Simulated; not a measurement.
SrCl$_{2}$O$_{4}$: field-gradient calculation

System: SrCl$_{2}$O$_{4}$ (Ccce, 14 atoms in the cell).
Method: DFT, r2SCAN, plane-wave PAW, default files, scalar-relativistic, no spin polarisation.

It belongs to a series of runs on one base structure; here: functional r2SCAN at the relaxed positions. Figures and captions count atoms from 1; the log counts them from 0 in places.

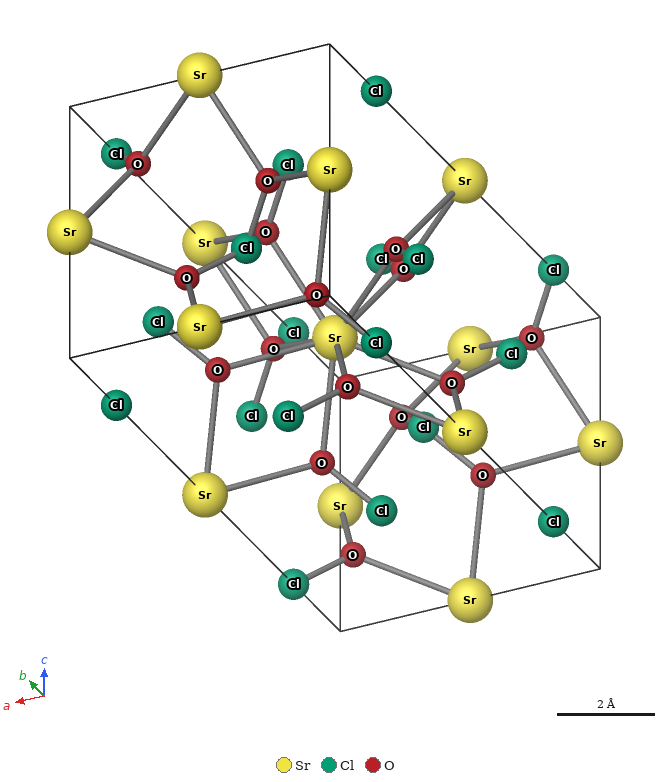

Figure 1. The structure as given in the input (ball-and-stick view of the cell 2 times as large as that of the calculation, set on its symmetry axes, seen at an oblique angle).

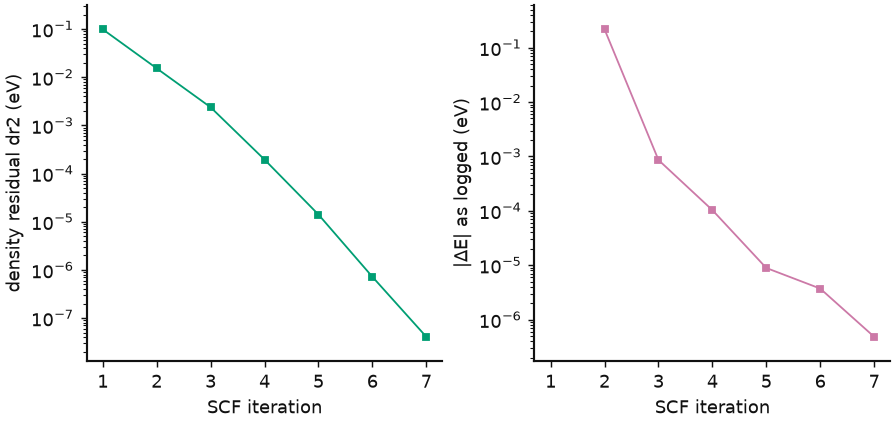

Figure 2. Convergence of the self-consistent field: density residual dr2 and size of the energy change against the SCF iteration. The residual falls at every step.

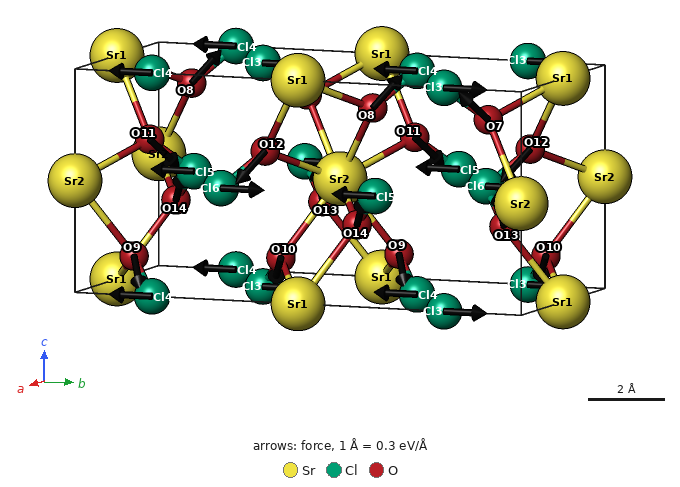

Figure 3. Forces on the atoms as black arrows (ball-and-stick view of the cell 2 times as large as that of the calculation, set on its symmetry axes, seen slightly off an axis; atoms are numbered from 1 in the order of the input). The largest act on all 8 O atoms (0.39 eV/Å); all 4 Cl atoms (0.38 eV/Å). The geometry is not a stationary point of this energy.

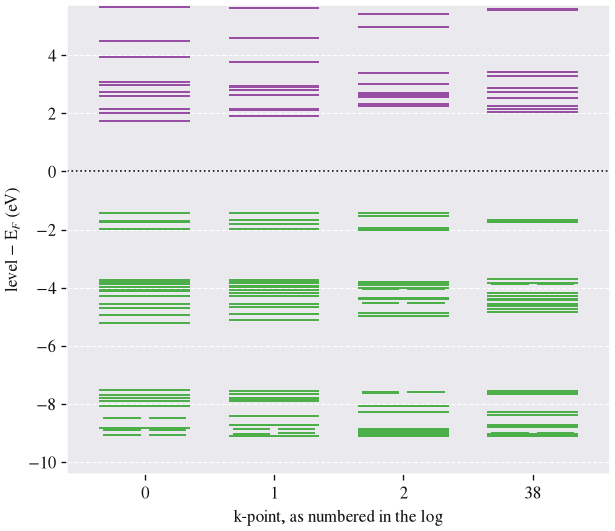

Figure 4. Kohn–Sham levels near the Fermi level (dotted) at the few k-points that the log prints; levels within 0.02 eV of each other stand side by side. Among these points the highest filled and lowest empty levels are 3.16 eV apart; the gap on the full mesh, 2.71 eV, has an edge at a point that isn't printed.

The input and output of the run follow.

**Input file**
```yaml
crystal:
  lattice:
    - [2.98995, -6.37595, 0.0]
    - [2.98995, 6.37595, 0.0]
    - [0.0, 0.0, 5.9787]
  atoms:
    - { symbol: Sr, position: [0.5, 0.5, 0.0] }
    - { symbol: Sr, position: [0.0, 0.0, 0.5] }
    - { symbol: Cl, position: [0.1727333914, 0.8272666086, 0.0] }
    - { symbol: Cl, position: [0.8272666086, 0.1727333914, 0.0] }
    - { symbol: Cl, position: [0.3272666086, 0.6727333914, 0.5] }
    - { symbol: Cl, position: [0.6727333914, 0.3272666086, 0.5] }
    - { symbol: O, position: [0.9465498849, 0.740647348, 0.8456583871] }
    - { symbol: O, position: [0.0534501151, 0.259352652, 0.8456583871] }
    - { symbol: O, position: [0.740647348, 0.9465498849, 0.1543416129] }
    - { symbol: O, position: [0.259352652, 0.0534501151, 0.1543416129] }
    - { symbol: O, position: [0.5534501151, 0.759352652, 0.6543416129] }
    - { symbol: O, position: [0.4465498849, 0.240647348, 0.6543416129] }
    - { symbol: O, position: [0.759352652, 0.5534501151, 0.3456583871] }
    - { symbol: O, position: [0.240647348, 0.4465498849, 0.3456583871] }
kpoints:
  mp_grid: { grid: [6, 6, 5] }
scf:
  occupations: { method: fermi_dirac, width: 0.05 }
hamiltonian:
  xc: r2scan
  pseudopotentials: { kind: paw }
output:
  forces: true
  stress: true
  populations: true
  efg:
    quadrupole_moments_barn: { Sr: 0.305, Cl: -0.08112, O: -0.02558 }
    contact_densities: true
```

Run as:
```bash
dft run input.yaml --threads 1 --pin off --max-ram 3072MiB --backend cpu --events-out ev --progress --plain --runs-dir out
```

**Log**
```
Sr: output.efg is read without spin–orbit coupling, which moves field gradients at and beside such atoms by some per cent and up to a factor of two; PAW files take it under magnetization.noncollinear and magnetization.spin_orbit
Engine: dft, aarch64-unknown-linux-gnu
Pseudopotentials: kind: paw
Pseudopotential: Sr, paw, valence charge 10, recommended cutoff 500 eV (meta_gga), Sr.paw
Pseudopotential: Cl, paw, valence charge 7, recommended cutoff 500 eV (meta_gga), Cl.paw
Pseudopotential: O, paw, valence charge 6, recommended cutoff 500 eV (meta_gga), O.paw
Functional definition: r2SCAN
  parameter k0 = 0.174
  parameter k1 = 0.065
  parameter a1 = 4.9479
  exchange = r2scan_x(k0 = k0, k1 = k1, a1 = a1)
  correlation = r2scan_c
Crystal: 14 atoms, lattice volume = 227.953 Å³
Basis set: ecut = 500 eV, 5769 PW (Γ), exchange–correlation on 216×216×180 points (64 copies of the dense FFT grid, shifted against one another)
Bands: 62, of which v1, the nominal top of the filled ones, is band 48 counted from 1 (47 counted from 0)
Symmetry: 8 space group operations
Space group: Ccce (ITA 68), of the structure as read, at distance tolerance 6.1e-5 Å
k-points: 39 of 180
Non-local potential: Sr, projectors of the file, l = 0: 3, l = 1: 2, l = 2: 2
Non-local potential: Cl, projectors of the file, l = 0: 2, l = 1: 2, l = 2: 2
Non-local potential: O, projectors of the file, l = 0: 2, l = 1: 2, l = 2: 1
PAW form: soft (Blöchl's): semilocal exchange-correlation on the pseudo side does not see the compensation charge
PAW frozen core: Sr, regenerated for the run's functional (the file was generated under x = pbe(κ = 0.804, μ = 0.2195149727645171), c = pbe(β = 0.06672455060314922))
PAW frozen core: Cl, regenerated for the run's functional (the file was generated under x = pbe(κ = 0.804, μ = 0.2195149727645171), c = pbe(β = 0.06672455060314922))
PAW frozen core: O, regenerated for the run's functional (the file was generated under x = pbe(κ = 0.804, μ = 0.2195149727645171), c = pbe(β = 0.06672455060314922))
PAW one-centre angular grid: Sr, 302 points (default); XC on 160 Gauss nodes
PAW one-centre angular grid: Cl, 302 points (default); XC on 160 Gauss nodes
PAW one-centre angular grid: O, 302 points (default); XC on 160 Gauss nodes
Initial density: superposition of atomic densities (neutral atoms: chi_scale 0, normalization atom), corrected by the library's trained network
Initial wavefunctions: pseudopotential atomic-orbital guess
Functional: x = r2scan, c = r2scan; τ floored in thin density (d = 2e-4 eV/Å³)
SCF iter   1: F=—  HF=-15985.075301 eV  |F-HF|=—  |Δ(HF+E_count)|=         —  Δρ=7.76e-3  dr2=9.87e-2  dr2_τ=7.96e-1  ethr=1.77e-3  ⟨swp⟩=9.2  Hψ=13053  notcnv=0  defer=29
preconditioner: auto → Resta (q_TF=auto, 2.362 Å⁻¹)  ε∞=3.4  [insulator: Δε(μ)=2.708 eV  Ē_g=15.318 eV  σ=0.050 eV  W_gap=1.00  n_scr=54 (ndim 8)  ℏωp=23.6 eV  f_vac=0.049  D(μ)=0.00/eV (n_scr^D=0)  ε∞_Penn≈3.4]
SCF iter   2: F=—  HF=-15985.292921 eV  |F-HF|=—  |Δ(HF+E_count)|=   2.18e-1  Δρ=4.31e-3  dr2=1.53e-2  dr2_τ=2.95e-3  ethr=1.03e-4  ⟨swp⟩=2.0  Hψ=4918  notcnv=0  defer=230
SCF iter   3: F=—  HF=-15985.293782 eV  |F-HF|=—  |Δ(HF+E_count)|=   8.61e-4  Δρ=1.27e-3  dr2=2.38e-3  dr2_τ=3.77e-4  ethr=1.59e-5  ⟨swp⟩=2.4  Hψ=4082  notcnv=0  defer=230
SCF iter   4: F=—  HF=-15985.293679 eV  |F-HF|=—  |Δ(HF+E_count)|=   1.03e-4  Δρ=2.79e-4  dr2=1.95e-4  dr2_τ=1.85e-5  ethr=2.48e-6  ⟨swp⟩=2.0  Hψ=3280  notcnv=0  defer=230
SCF iter   5: F=—  HF=-15985.293688 eV  |F-HF|=—  |Δ(HF+E_count)|=   8.88e-6  Δρ=8.27e-5  dr2=1.41e-5  dr2_τ=1.69e-6  ethr=2.03e-7  ⟨swp⟩=3.0  Hψ=4060  notcnv=0  defer=230
SCF iter   6: F=—  HF=-15985.293692 eV  |F-HF|=—  |Δ(HF+E_count)|=   3.71e-6  Δρ=1.88e-5  dr2=7.20e-7  dr2_τ=1.39e-7  ethr=1.47e-8  ⟨swp⟩=2.0  Hψ=3280  notcnv=0  defer=230
SCF iter   7: F=-15985.293693 eV  HF=-15985.293693 eV  |F-HF|=1.36e-8  |Δ(HF+E_count)|=   4.82e-7  Δρ=3.89e-6  dr2=4.09e-8  dr2_τ=2.92e-9  ethr=1.04e-10  ⟨swp⟩=14.7  Hψ=13884  notcnv=0
SCF 1 converged in 7 iterations: F = -15985.293693 eV  dr2 = 4.09e-8
  greatest PAW one-centre occupation: 0.988 electrons in one spin orbital (limit 2), on the Sr atom at site 1 (counted from 0), in its partial waves of l = 0
SCF converged after 7 iterations
Free energy (F): -15985.293693 eV
Harris-Foulkes:  -15985.293693 eV  (|F-HF|=1.36e-8)
Internal energy: -15985.293693 eV  (E = F + TS)
E sigma→0 (E₀):  -15985.293693 eV
Fermi energy:    6.275721 eV
--- Per-component energies (eV) ---
  E_band       = -559.192465
  E_kinetic    = 2542.521064
  E_local      = -5786.251187  (includes V_loc(G=0)·N_el)
  E_nonlocal   = 898.915622
  E_hartree    = 1887.076190
  E_xc         = -1324.151533
  E_vxc        = -1736.121296  (∫ρ·V_xc dr)
  E_paw        = -9374.062009  (= ΣΔE_a)
  E_vpaw       = -357.341191  (= ΣTr[D̂ρ^β])
  E_aug_tail   = 0.008085  (compensation charges beyond the density's cutoff)
  E_vtau       = 104.915093  (kinetic-family band-sum trace: ∫τ·v_τ [+ j·A + Jᵃ·Aᵃ] dr)
  E_ewald      = -4828.256697
  E_core_change = -1.093228  (= ΣΔE_core)
  E_smearing   = -0.000000  (= −TS)
  E_closure    = -0.000000  (closes the sum)
  Σ components = -15985.293693   (vs F -15985.293693, Δ=0.00e0)
--- Forces (eV/Å), atoms counted from 1 ---
  atom   1  Sr     0.00000000     0.00000000     0.00000000
  atom   2  Sr     0.00000000     0.00000000     0.00000000
  atom   3  Cl     0.00000000     0.37695783     0.00000000
  atom   4  Cl     0.00000000    -0.37695783     0.00000000
  atom   5  Cl     0.00000000    -0.37695783    -0.00000000
  atom   6  Cl     0.00000000     0.37695783     0.00000000
  atom   7  O      0.24742240    -0.15864464     0.24880233
  atom   8  O     -0.24742240     0.15864464     0.24880233
  atom   9  O      0.24742240     0.15864464    -0.24880233
  atom  10  O     -0.24742240    -0.15864464    -0.24880233
  atom  11  O     -0.24742240     0.15864464    -0.24880233
  atom  12  O      0.24742240    -0.15864464    -0.24880233
  atom  13  O     -0.24742240    -0.15864464     0.24880233
  atom  14  O      0.24742240     0.15864464     0.24880233
  max |Σ_I F_I| component: 5.55e-17 eV/Å
--- Stress (GPa, compression-positive) ---
       -1.343874       0.000000       0.000000
        0.000000      -1.206509       0.000000
        0.000000       0.000000      -1.559250
  P = ⅓ Tr σ = -1.3699 GPa (-13.699 kbar)
--- PAW observables at the nuclei: V_zz in 10²¹ V/m², potentials from the cell's mean, atoms counted from 1 ---
  atom   1  Sr V_zz =    +3.806864   η = 0.1954   by run symmetry: allowed   C_q = +28.0751 MHz
            electrostatic potential = -5506.547745 V   contact ρ = 400755.263777 e/Å³
  atom   2  Sr V_zz =    +3.806864   η = 0.1954   by run symmetry: allowed   C_q = +28.0751 MHz
            electrostatic potential = -5506.547745 V   contact ρ = 400755.263777 e/Å³
  atom   3  Cl V_zz =   -54.881548   η = 0.4729   by run symmetry: allowed   C_q = +107.6487 MHz
            electrostatic potential = -1769.731072 V   contact ρ = 24068.823224 e/Å³
  atom   4  Cl V_zz =   -54.881548   η = 0.4729   by run symmetry: allowed   C_q = +107.6487 MHz
            electrostatic potential = -1769.731072 V   contact ρ = 24068.823224 e/Å³
  atom   5  Cl V_zz =   -54.881548   η = 0.4729   by run symmetry: allowed   C_q = +107.6487 MHz
            electrostatic potential = -1769.731072 V   contact ρ = 24068.823224 e/Å³
  atom   6  Cl V_zz =   -54.881548   η = 0.4729   by run symmetry: allowed   C_q = +107.6487 MHz
            electrostatic potential = -1769.731072 V   contact ρ = 24068.823224 e/Å³
  atom   7  O  V_zz =   +24.302057   η = 0.3394   by run symmetry: allowed   C_q = -15.0313 MHz
            electrostatic potential = -619.697385 V   contact ρ = 2155.094969 e/Å³
  atom   8  O  V_zz =   +24.302057   η = 0.3394   by run symmetry: allowed   C_q = -15.0313 MHz
            electrostatic potential = -619.697385 V   contact ρ = 2155.094969 e/Å³
  atom   9  O  V_zz =   +24.302057   η = 0.3394   by run symmetry: allowed   C_q = -15.0313 MHz
            electrostatic potential = -619.697385 V   contact ρ = 2155.094969 e/Å³
  atom  10  O  V_zz =   +24.302057   η = 0.3394   by run symmetry: allowed   C_q = -15.0313 MHz
            electrostatic potential = -619.697385 V   contact ρ = 2155.094969 e/Å³
  atom  11  O  V_zz =   +24.302057   η = 0.3394   by run symmetry: allowed   C_q = -15.0313 MHz
            electrostatic potential = -619.697385 V   contact ρ = 2155.094969 e/Å³
  atom  12  O  V_zz =   +24.302057   η = 0.3394   by run symmetry: allowed   C_q = -15.0313 MHz
            electrostatic potential = -619.697385 V   contact ρ = 2155.094969 e/Å³
  atom  13  O  V_zz =   +24.302057   η = 0.3394   by run symmetry: allowed   C_q = -15.0313 MHz
            electrostatic potential = -619.697385 V   contact ρ = 2155.094969 e/Å³
  atom  14  O  V_zz =   +24.302057   η = 0.3394   by run symmetry: allowed   C_q = -15.0313 MHz
            electrostatic potential = -619.697385 V   contact ρ = 2155.094969 e/Å³
--- Band table (eV; the first three rows and the last of 39) ---
  k-point 0: bands = ["-29.3735", "-29.3526", "-18.8489", "-18.7295", "-18.6353", "-18.5872", "-15.7517", "-15.7349", "-15.6194", "-15.5953", "-11.0047", "-10.8630", "-10.7654", "-10.7580", "-10.7565", "-10.7508", "-9.0834", "-9.0823", "-9.0192", "-8.4055", "-2.7943", "-2.7826", "-2.6254", "-2.6076", "-2.5445", "-2.1989", "-2.1942", "-1.7903", "-1.6180", "-1.5033", "-1.4197", "-1.2489", "1.0550", "1.3401", "1.5886", "1.7029", "1.9960", "2.1770", "2.2114", "2.2950", "2.4057", "2.4295", "2.5188", "2.5563", "4.3016", "4.5299", "4.5674", "4.8490", "8.0176", "8.2866", "8.4102", "8.8896", "9.0147", "9.2617", "9.3548", "10.2214", "10.7488", "11.9263", "12.5808", "13.0442", "13.1128", "13.6115"]
  k-point 1: bands = ["-29.3714", "-29.3545", "-18.8350", "-18.7151", "-18.6633", "-18.5999", "-15.7248", "-15.7178", "-15.6125", "-15.6124", "-11.0093", "-10.8714", "-10.8425", "-10.8323", "-10.7578", "-10.7370", "-9.0174", "-8.9959", "-8.9378", "-8.4718", "-2.8216", "-2.7425", "-2.7236", "-2.5891", "-2.5802", "-2.4409", "-2.1459", "-1.6086", "-1.5354", "-1.5056", "-1.3685", "-1.2713", "1.1516", "1.3830", "1.6121", "1.7049", "1.9825", "2.1083", "2.2053", "2.2850", "2.3463", "2.4229", "2.4764", "2.5263", "4.2822", "4.4753", "4.6043", "4.8556", "8.1814", "8.3920", "8.4214", "8.9117", "9.0812", "9.1742", "9.2041", "10.0477", "10.8698", "11.9036", "12.5851", "13.0652", "13.1100", "13.6865"]
  k-point 2: bands = ["-29.3661", "-29.3597", "-18.7927", "-18.7278", "-18.6782", "-18.6341", "-15.6956", "-15.6530", "-15.6516", "-15.6124", "-10.9922", "-10.9522", "-10.9460", "-10.9322", "-10.7333", "-10.7168", "-8.8548", "-8.8489", "-8.8285", "-8.6421", "-2.8284", "-2.7926", "-2.7242", "-2.6982", "-2.6518", "-2.5852", "-1.9970", "-1.7952", "-1.3312", "-1.3197", "-1.3078", "-1.3025", "1.3086", "1.4000", "1.7539", "1.7586", "1.9046", "1.9347", "2.2431", "2.2467", "2.2764", "2.3688", "2.4337", "2.4669", "4.2554", "4.3142", "4.7480", "4.8400", "8.5201", "8.5496", "8.5860", "8.8458", "8.9182", "8.9670", "9.2974", "9.6614", "11.2366", "11.6828", "12.7222", "13.0203", "13.0953", "13.3715"]
  k-point 38: bands = ["-29.3661", "-29.3596", "-18.7372", "-18.7360", "-18.6955", "-18.6675", "-15.7163", "-15.6790", "-15.6270", "-15.5916", "-10.9759", "-10.9401", "-10.9347", "-10.9173", "-10.7358", "-10.7178", "-8.9091", "-8.7986", "-8.7793", "-8.7548", "-2.8184", "-2.7708", "-2.7174", "-2.7104", "-2.5067", "-2.4342", "-2.0948", "-2.0164", "-1.3805", "-1.3390", "-1.3011", "-1.2664", "1.4331", "1.5587", "1.6422", "1.7259", "1.8516", "1.8755", "2.0002", "2.1027", "2.3991", "2.4060", "2.4493", "2.5815", "4.5222", "4.5445", "4.5635", "4.5992", "8.3186", "8.4188", "8.5172", "8.8195", "9.0035", "9.1331", "9.5649", "9.7154", "11.8362", "11.8678", "12.5392", "12.8310", "12.8612", "13.2587"]
--- Löwdin populations: 14 sites ---
  site symbol       q [e]
     0     Sr      8.2930
     1     Sr      8.2930
     2     Cl      5.9551
     3     Cl      5.9551
     4     Cl      5.9551
     5     Cl      5.9551
     6      O      6.7775
     7      O      6.7775
     8      O      6.7775
     9      O      6.7775
    10      O      6.7775
    11      O      6.7775
    12      O      6.7775
    13      O      6.7775
  spilling = 0.014306 (of n_electrons = 96.000000)
```

**File populations.tsv**
```
# site	symbol	l	j	q
# orbitals = lowdin
# n_electrons = 96.000000
# spilling = 0.014306
0	Sr	0_4S	-	1.987026
0	Sr	0_5S	-	0.318476
0	Sr	1_4P	-	5.987464
1	Sr	0_4S	-	1.987026
1	Sr	0_5S	-	0.318476
1	Sr	1_4P	-	5.987464
2	Cl	0_3S	-	1.776222
2	Cl	1_3P	-	4.178884
3	Cl	0_3S	-	1.776222
3	Cl	1_3P	-	4.178884
4	Cl	0_3S	-	1.776222
4	Cl	1_3P	-	4.178884
5	Cl	0_3S	-	1.776222
5	Cl	1_3P	-	4.178884
6	O	0_2S	-	1.848562
6	O	1_2P	-	4.928969
7	O	0_2S	-	1.848562
7	O	1_2P	-	4.928969
8	O	0_2S	-	1.848562
8	O	1_2P	-	4.928969
9	O	0_2S	-	1.848562
9	O	1_2P	-	4.928969
10	O	0_2S	-	1.848562
10	O	1_2P	-	4.928969
11	O	0_2S	-	1.848562
11	O	1_2P	-	4.928969
12	O	0_2S	-	1.848562
12	O	1_2P	-	4.928969
13	O	0_2S	-	1.848562
13	O	1_2P	-	4.928969
```

**Key numbers**

```tsv
quantity	value
outcome	converged
space group (tolerance 0.01 Å)	Ccce (68)
electrons treated	96
free energy	−15985.2937 eV
Fermi energy	6.276 eV
gap on the k-point mesh	2.71 eV
pressure	−1.37 GPa
field gradient V_zz (10²¹ V/m²)	Sr 3.81, Sr 3.81, Cl −54.88, Cl −54.88, Cl −54.88, Cl −54.88, O 24.30, O 24.30 (the first 8 of 14 sites)
largest force (length of the vector)	0.385 eV/Å
hardware	1 thread of Arm Neoverse V2, 24 GiB of memory available, shared host
wall time	80 s
peak memory	1.2 GiB
```

The program warns: the field gradients leave out spin–orbit coupling.
